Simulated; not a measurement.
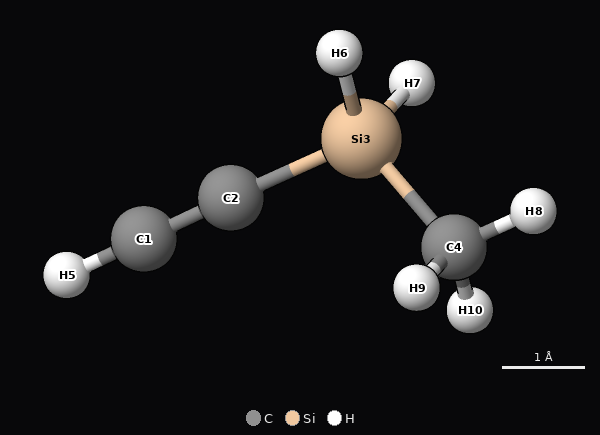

The structure as given in the input (ball-and-stick view, seen at a tilt; atoms are numbered from 1 in the order of the input). Bond lengths as drawn: C–C 1.22 Å, C–H 1.09 to 1.11 Å, C–Si 1.83 to 1.87 Å and H–Si 1.51 Å.

# Nudged elastic band of C₃H₆Si

C₃H₆Si, SMILES C#C[SiH2]C, computed with RKS LDA/def2-SVP.

It belongs to a series of runs on one base structure; here: band between the two ends. Figures and captions count atoms from 1; the log counts them from 0 in places.

### The input
```yaml
crystal:
  periodic: [false, false, false]
  atoms:
    - { symbol: C, position_ang: [-1.474434, 1.193367, -1.806378] }
    - { symbol: C, position_ang: [-0.5613, 0.843759, -1.068682] }
    - { symbol: Si, position_ang: [0.783437, 0.301828, 0.043267] }
    - { symbol: C, position_ang: [0.203078, -1.093793, 1.137283] }
    - { symbol: H, position_ang: [-2.281896, 1.505792, -2.461721] }
    - { symbol: H, position_ang: [1.218321, 1.48451, 0.869442] }
    - { symbol: H, position_ang: [1.949728, -0.133097, -0.805864] }
    - { symbol: H, position_ang: [1.021455, -1.424005, 1.811312] }
    - { symbol: H, position_ang: [-0.656078, -0.768581, 1.760204] }
    - { symbol: H, position_ang: [-0.119213, -1.960981, 0.524038] }
basis:
  gaussian: { orbitals: def2-SVP }
hamiltonian:
  xc: lda
neb:
  order_check: false
  images: 9
  f_tol: 0.05
  max_iterations: 60
  initial_path: idpp
  final_atoms:
    - { symbol: C, position_ang: [-1.52137858, 1.34688418, -1.65327816] }
    - { symbol: C, position_ang: [-0.57653688, 0.89389841, -1.01897181] }
    - { symbol: Si, position_ang: [0.81487915, 0.19849496, -0.0606684] }
    - { symbol: C, position_ang: [0.20102536, -1.08998356, 1.14101323] }
    - { symbol: H, position_ang: [-2.35822966, 1.74763074, -2.21729019] }
    - { symbol: H, position_ang: [1.49755634, 1.32754929, 0.66712866] }
    - { symbol: H, position_ang: [1.80167599, -0.3998986, -1.02955383] }
    - { symbol: H, position_ang: [-0.52512134, -0.6458334, 1.85356791] }
    - { symbol: H, position_ang: [-0.30105919, -1.91940238, 0.60078901] }
    - { symbol: H, position_ang: [1.0502868, -1.51054064, 1.72016457] }
```

Run on 1 thread of Arm Neoverse N1, 24 GiB of memory available, shared host.

Command:
```bash
dft run input.yaml --threads 1 --pin off --max-ram 2048MiB --backend cpu --events-out ev --progress --plain --runs-dir out
```

### Output
```
Engine: dft, aarch64-unknown-linux-gnu
Functional definition: SPW92
  exchange = slater_x
  correlation = pw_c
1018 factors; their error is unknown
mean field evaluation 1: about -11006.5391 eV, gradient 6.5e1 eV
mean field evaluation 2: about -10993.8440 eV, gradient 9.0e1 eV
mean field evaluation 4: about -11017.0074 eV, gradient 1.6e1 eV
mean field evaluation 8: about -11017.6559 eV, gradient 1.5e-1 eV
mean field evaluation 16: about -11017.6055 eV, gradient 6.1e-5 eV
mean field -11017.60548325 eV, -404.8895335080 hartree, gradient 6.1e-5 eV, S^2 0.000000; 0 other end points of the search recorded, 0 dependent functions left out
the calculation of the forces begins
reference -11017.60551691 eV, -404.8895347453 hartree; 19, 19 occupied and 71, 71 virtual orbitals, 1018 factors
1018 factors; their error is unknown
mean field evaluation 32: about -11017.6055 eV, gradient 3.6e-4 eV
mean field -11017.60546244 eV, -404.8895327434 hartree, gradient 6.0e-5 eV, S^2 0.000000; 0 other end points of the search recorded, 0 dependent functions left out
[... from here on the field's lines of each further geometry are left out, up to the last ...]
NEB iter   1: max|band force component| = 2.825e-1 eV/Å  barrier→ = 0.0829 eV  barrier← = 0.0828 eV  CI = image 5  Δτ_max = 0.0491 Å  (282 SCF iters)
NEB iter   2: max|band force component| = 1.343e-1 eV/Å  barrier→ = 0.0729 eV  barrier← = 0.0729 eV  CI = image 5  Δτ_max = 0.0266 Å  (254 SCF iters)
the calculation of the forces begins
reference -11017.59875476 eV, -404.8892862407 hartree; 19, 19 occupied and 71, 71 virtual orbitals, 1018 factors
1018 factors; their error is unknown
mean field evaluation 480: about -11017.5613 eV, gradient 2.9e0 eV
mean field -11017.53390086 eV, -404.8869029038 hartree, gradient 1.6e-5 eV, S^2 0.000000; 1 other end points of the search recorded, 0 dependent functions left out
the calculation of the forces begins
reference -11017.53393443 eV, -404.8869041374 hartree; 19, 19 occupied and 71, 71 virtual orbitals, 1018 factors
NEB iter   3: max|band force component| = 3.020e-2 eV/Å  barrier→ = 0.0716 eV  barrier← = 0.0716 eV  CI = image 5  Δτ_max = 0.0000 Å  (492 SCF iters)
```

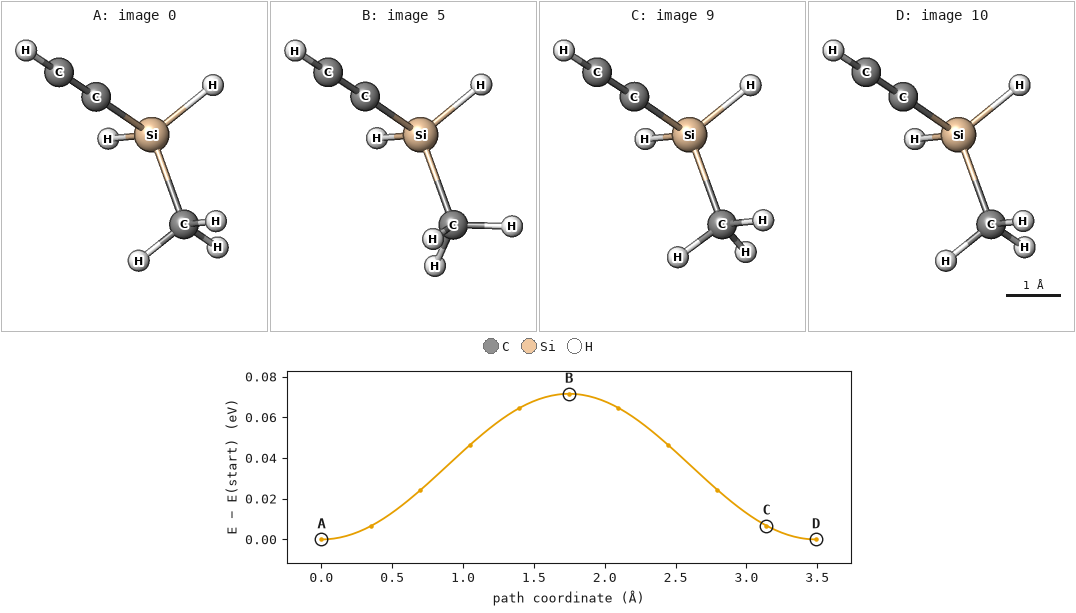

Images of the last band (counted from 0; ball-and-stick, seen at a tilt) above the energy along the path; the line is a cubic interpolation that uses the forces. The highest image is number 5, 0.072 eV above the start and 0.072 eV above the end (the climbing image); start and end have the same energy. The path is 3.49 Å long. The band converged in 3 iterations.

```
Total energy: -11017.53393443 eV, -404.8869041374 hartree
Atom 0 at    -1.545624     1.687229    -1.274949 Å, force    -0.002707     0.011053    -0.009688 eV/Å
Atom 1 at    -0.583781     1.070968    -0.833048 Å, force     0.002581    -0.018109     0.013562 eV/Å
Atom 2 at     0.821853     0.122781    -0.150445 Å, force     0.001991     0.017233    -0.013364 eV/Å
Atom 3 at     0.214082    -1.240570     0.985861 Å, force     0.005755    -0.021332     0.016492 eV/Å
Atom 4 at    -2.394501     2.236948    -1.670259 Å, force    -0.000701     0.000040     0.001091 eV/Å
Atom 5 at     1.716401     1.087693     0.583388 Å, force     0.004090     0.007050     0.000887 eV/Å
Atom 6 at     1.604686    -0.439441    -1.308413 Å, force     0.003611     0.000551    -0.007310 eV/Å
Atom 7 at     0.613250    -1.110426     2.012816 Å, force    -0.005202     0.001056    -0.000161 eV/Å
Atom 8 at    -0.893881    -1.228852     1.041970 Å, force    -0.003852     0.001660    -0.001199 eV/Å
Atom 9 at     0.530613    -2.237531     0.615980 Å, force    -0.005566     0.000799    -0.000310 eV/Å
Dipole moment:    -0.116818    -0.111170     0.096269 e Å
this run last wrote the band of iteration 3 to [file]
```

### The last band as extended XYZ (Å, eV, eV/Å)
```
10
Properties=species:S:1:pos:R:3:forces:R:3 image=0 energy=-11017.60548
C    -1.4744    1.1934   -1.8064    0.0010   0.0000   0.0010
C    -0.5613    0.8438   -1.0687   -0.0022   0.0009   0.0003
Si    0.7834    0.3018    0.0433    0.0033  -0.0005  -0.0018
C     0.2031   -1.0938    1.1373   -0.0022   0.0012  -0.0010
H    -2.2819    1.5058   -2.4617   -0.0002   0.0001  -0.0005
H     1.2183    1.4845    0.8694   -0.0006   0.0014   0.0000
H     1.9497   -0.1331   -0.8059    0.0014  -0.0002  -0.0005
H     1.0215   -1.4240    1.8113    0.0004   0.0000   0.0002
H    -0.6561   -0.7686    1.7602   -0.0009  -0.0014   0.0014
H    -0.1192   -1.9610    0.5240    0.0000  -0.0015   0.0009
10
Properties=species:S:1:pos:R:3:forces:R:3 image=1 energy=-11017.59889
C    -1.5068    1.2935   -1.7097    0.0000   0.0015  -0.0023
C    -0.5735    0.8835   -1.0307    0.0011  -0.0146  -0.0125
Si    0.7975    0.2623    0.0050   -0.0022   0.0102   0.0057
C     0.2101   -1.1237    1.1091    0.0072  -0.0010  -0.0063
H    -2.3320    1.6607   -2.3125    0.0003  -0.0023  -0.0011
H     1.3183    1.4148    0.8238   -0.0047   0.0048   0.0066
H     1.9051   -0.2069   -0.9026    0.0046   0.0048   0.0040
H     0.9758   -1.3540    1.8796    0.0065  -0.0155  -0.0079
H    -0.7311   -0.8381    1.6232    0.0087   0.0087   0.0161
H     0.0197   -2.0433    0.5178   -0.0216   0.0034  -0.0022
10
Properties=species:S:1:pos:R:3:forces:R:3 image=2 energy=-11017.58124
C    -1.5296    1.3937   -1.6086   -0.0009   0.0042  -0.0058
C    -0.5814    0.9273   -0.9894    0.0029  -0.0274  -0.0148
Si    0.8086    0.2249   -0.0335   -0.0017   0.0147   0.0053
C     0.2144   -1.1542    1.0799    0.0100  -0.0081  -0.0010
H    -2.3675    1.8118   -2.1584    0.0001  -0.0032  -0.0019
H     1.4192    1.3415    0.7728   -0.0084   0.0088   0.0107
H     1.8494   -0.2742   -1.0018    0.0096   0.0086   0.0047
H     0.9085   -1.2872    1.9361    0.0125  -0.0222  -0.0150
H    -0.7941   -0.9211    1.4801    0.0106   0.0170   0.0257
H     0.1557   -2.1138    0.5257   -0.0347   0.0076  -0.0079
10
Properties=species:S:1:pos:R:3:forces:R:3 image=3 energy=-11017.55905
C    -1.5432    1.4933   -1.5029   -0.0014   0.0069  -0.0086
C    -0.5854    0.9742   -0.9431    0.0027  -0.0327  -0.0092
Si    0.8165    0.1894   -0.0721    0.0000   0.0187  -0.0006
C     0.2160   -1.1842    1.0500    0.0087  -0.0151   0.0085
H    -2.3889    1.9584   -2.0005   -0.0003  -0.0029  -0.0018
H     1.5205    1.2631    0.7161   -0.0078   0.0108   0.0105
H     1.7811   -0.3354   -1.1037    0.0119   0.0091   0.0028
H     0.8230   -1.2240    1.9784    0.0158  -0.0203  -0.0129
H    -0.8433   -1.0156    1.3343    0.0055   0.0208   0.0248
H     0.2869   -2.1703    0.5465   -0.0351   0.0047  -0.0135
10
Properties=species:S:1:pos:R:3:forces:R:3 image=4 energy=-11017.54088
C    -1.5484    1.5915   -1.3920   -0.0018   0.0092  -0.0099
C    -0.5862    1.0228   -0.8910    0.0023  -0.0294   0.0020
Si    0.8209    0.1555   -0.1109    0.0016   0.0201  -0.0082
C     0.2157   -1.2131    1.0189    0.0059  -0.0224   0.0164
H    -2.3976    2.1000   -1.8385   -0.0006  -0.0017  -0.0007
H     1.6205    1.1785    0.6533   -0.0031   0.0100   0.0064
H     1.6992   -0.3905   -1.2066    0.0096   0.0063  -0.0014
H     0.7235   -1.1647    2.0045    0.0086  -0.0116  -0.0084
H    -0.8769   -1.1193    1.1879    0.0010   0.0156   0.0134
H     0.4124   -2.2118    0.5774   -0.0236   0.0039  -0.0097
10
Properties=species:S:1:pos:R:3:forces:R:3 image=5 energy=-11017.53390
C    -1.5456    1.6872   -1.2749   -0.0027   0.0111  -0.0097
C    -0.5838    1.0710   -0.8330    0.0026  -0.0181   0.0136
Si    0.8219    0.1228   -0.1504    0.0020   0.0172  -0.0134
C     0.2141   -1.2406    0.9859    0.0058  -0.0213   0.0165
H    -2.3945    2.2369   -1.6703   -0.0007   0.0000   0.0011
H     1.7164    1.0877    0.5834    0.0041   0.0070   0.0009
H     1.6047   -0.4394   -1.3084    0.0036   0.0006  -0.0073
H     0.6132   -1.1104    2.0128   -0.0052   0.0011  -0.0002
H    -0.8939   -1.2289    1.0420   -0.0039   0.0017  -0.0012
H     0.5306   -2.2375    0.6160   -0.0056   0.0008  -0.0003
10
Properties=species:S:1:pos:R:3:forces:R:3 image=6 energy=-11017.54081
C    -1.5346    1.7813   -1.1572   -0.0022   0.0106  -0.0077
C    -0.5793    1.1174   -0.7739    0.0037  -0.0091   0.0271
Si    0.8162    0.0913   -0.1904    0.0014   0.0126  -0.0175
C     0.2118   -1.2671    0.9521    0.0059  -0.0218   0.0176
H    -2.3780    2.3721   -1.5016    0.0000   0.0015   0.0029
H     1.8004    0.9934    0.5079    0.0092   0.0023  -0.0064
H     1.4990   -0.4828   -1.4046   -0.0039  -0.0036  -0.0109
H     0.4973   -1.0608    2.0042   -0.0227   0.0120   0.0001
H    -0.8937   -1.3486    0.9039   -0.0009  -0.0098  -0.0181
H     0.6438   -2.2474    0.6625    0.0095   0.0055   0.0127
10
Properties=species:S:1:pos:R:3:forces:R:3 image=7 energy=-11017.55888
C    -1.5159    1.8683   -1.0389   -0.0022   0.0085  -0.0053
C    -0.5719    1.1579   -0.7158    0.0051   0.0011   0.0326
Si    0.8071    0.0609   -0.2312   -0.0004   0.0050  -0.0175
C     0.2082   -1.2912    0.9174    0.0087  -0.0130   0.0121
H    -2.3500    2.4995   -1.3304    0.0008   0.0024   0.0042
H     1.8714    0.9000    0.4270    0.0111  -0.0014  -0.0104
H     1.3903   -0.5202   -1.4929   -0.0090  -0.0072  -0.0121
H     0.3727   -1.0149    1.9793   -0.0340   0.0167   0.0008
H    -0.8767   -1.4710    0.7702    0.0024  -0.0199  -0.0260
H     0.7480   -2.2405    0.7182    0.0175   0.0077   0.0216
10
Properties=species:S:1:pos:R:3:forces:R:3 image=8 energy=-11017.58101
C    -1.4892    1.9496   -0.9208   -0.0023   0.0048  -0.0029
C    -0.5619    1.1929   -0.6609    0.0054   0.0079   0.0286
Si    0.7944    0.0313   -0.2734   -0.0021  -0.0016  -0.0145
C     0.2029   -1.3140    0.8821    0.0103  -0.0028   0.0072
H    -2.3094    2.6211   -1.1562    0.0016   0.0027   0.0042
H     1.9286    0.8098    0.3413    0.0087  -0.0031  -0.0104
H     1.2810   -0.5530   -1.5740   -0.0096  -0.0078  -0.0101
H     0.2408   -0.9752    1.9381   -0.0343   0.0121  -0.0032
H    -0.8439   -1.5958    0.6444    0.0075  -0.0219  -0.0230
H     0.8398   -2.2179    0.7822    0.0146   0.0096   0.0241
10
Properties=species:S:1:pos:R:3:forces:R:3 image=9 energy=-11017.59872
C    -1.4536    2.0257   -0.8038   -0.0023   0.0004  -0.0006
C    -0.5486    1.2234   -0.6101    0.0029   0.0089   0.0157
Si    0.7786    0.0024   -0.3170   -0.0023  -0.0031  -0.0098
C     0.1949   -1.3358    0.8466    0.0078   0.0042   0.0015
H    -2.2548    2.7373   -0.9793    0.0021   0.0023   0.0028
H     1.9731    0.7241    0.2512    0.0041  -0.0028  -0.0062
H     1.1728   -0.5813   -1.6489   -0.0054  -0.0051  -0.0056
H     0.1024   -0.9447    1.8811   -0.0216   0.0051  -0.0015
H    -0.7964   -1.7211    0.5293    0.0069  -0.0143  -0.0129
H     0.9147   -2.1811    0.8539    0.0078   0.0044   0.0166
10
Properties=species:S:1:pos:R:3:forces:R:3 image=10 energy=-11017.60546
C    -1.5520    1.7706   -1.1461   -0.0017  -0.0074   0.0017
C    -0.5958    1.1024   -0.7728   -0.0032   0.0042  -0.0040
Si    0.8121    0.0872   -0.2026    0.0014   0.0058  -0.0018
C     0.2241   -1.2555    0.9518    0.0118  -0.0021   0.0036
H    -2.3995    2.3624   -1.4789    0.0017   0.0048  -0.0001
H     1.7982    0.9933    0.4880   -0.0005   0.0007   0.0017
H     1.4867   -0.5048   -1.4129   -0.0010  -0.0017  -0.0003
H    -0.2718   -0.8160    1.8425    0.0008  -0.0027  -0.0059
H    -0.5019   -1.9203    0.4392   -0.0026   0.0000   0.0020
H     1.0830   -1.8705    1.2946   -0.0067  -0.0015   0.0031
```

### Summary

| quantity | value |
| --- | --- |
| outcome | converged |
| highest image above the start | 0.072 eV |
| highest image above the end | 0.072 eV |
| wall time | 83 s |
| peak memory | 0.26 GiB |

Whether the highest image is a saddle point, and of what order, was not checked.
